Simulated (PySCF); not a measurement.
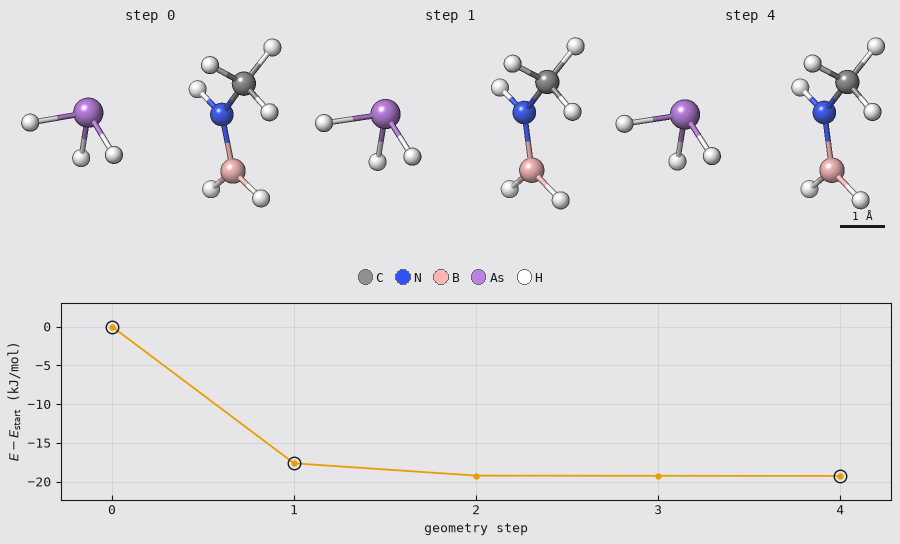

Frames of a relaxation of CH9AsBN, marked on the history of the run. Style: ball-and-stick. Shown from a free direction.

The start comes from GFN2-xTB. Its atoms were then displaced at random by about 0.01 Å.

The calculation used PySCF, PBE0-D3(BJ)/def2-SVP geometry optimisation, gas phase. 

What happens along the run?

An H atom moves most after the best rigid fit: 0.14 Å. By element the largest moves are H 0.14 Å, C 0.09 Å, As 0.09 Å, N 0.08 Å, B 0.03 Å. Near-neighbour distances that change, for instance: B–H 1.142 → 1.210 Å, As–H 1.458 → 1.522 Å, As–H 1.475 → 1.526 Å, C–N 1.412 → 1.442 Å. Among the angles between lasting bonds that change: H–As–H 90.0° → 92.5°. Over 4 geometry steps the energy falls by 19.3 kJ/mol. Cost: 27 s on 1 thread of Arm Neoverse V2, with other jobs on the host. From step 0 to 1: H atoms move most (0.14 Å), energy −17.6 kJ/mol. From step 1 to 4: an H atom moves most (0.02 Å), energy −1.63 kJ/mol.

Limits of the set-up: the start holds two separate molecules, 3.0 Å apart at their closest, whose relative position is a soft coordinate.
